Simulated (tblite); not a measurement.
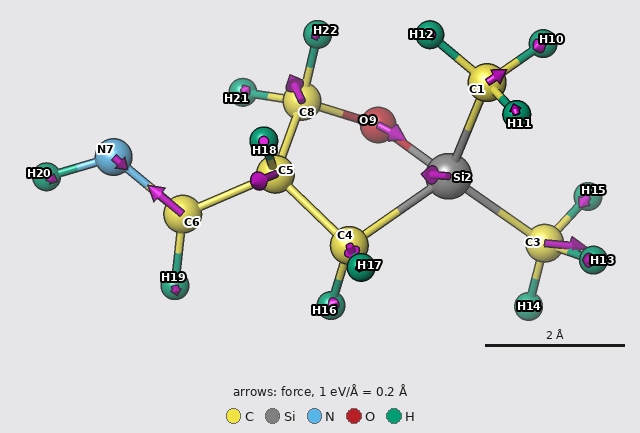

Starting geometry of C6H13NOSi with the computed forces as purple arrows. A ball-and-stick model, seen from a free direction.

These are results of tblite, GFN2-xTB geometry optimisation, gas phase, not measurements. 

> What follows when this structure is relaxed?

It isn't relaxed: the largest force vector, on C5, is 3.90 eV/Å. The final displacements have little in common with the starting forces (cosine between the two patterns 0.10). The energy falls by 1.286 eV in 122 geometry steps. The largest move after the best rigid fit is that of H22, 1.41 Å. By element the largest moves are H 1.41 Å, N 0.82 Å, O 0.62 Å, C 0.53 Å, Si 0.27 Å. Near-neighbour distances that change, for instance: Si2–O9 1.745 → 1.648 Å, Si2–C3 1.811 → 1.902 Å, C5–C8 1.466 → 1.537 Å, C1–Si2 1.834 → 1.899 Å. Among the angles between lasting bonds that change: Si2–O9–C8 100.8° → 114.7°, C5–C6–H19 121.4° → 114.3°, H11–C1–H12 115.0° → 108.0°. Among other motions, torsion angles change about C8–O9 by about 65°, C5–C6 by about 60°, Si2–O9 by about 50°. The run took 1.2 s on 1 thread of Arm Neoverse V1, with other jobs on the host.
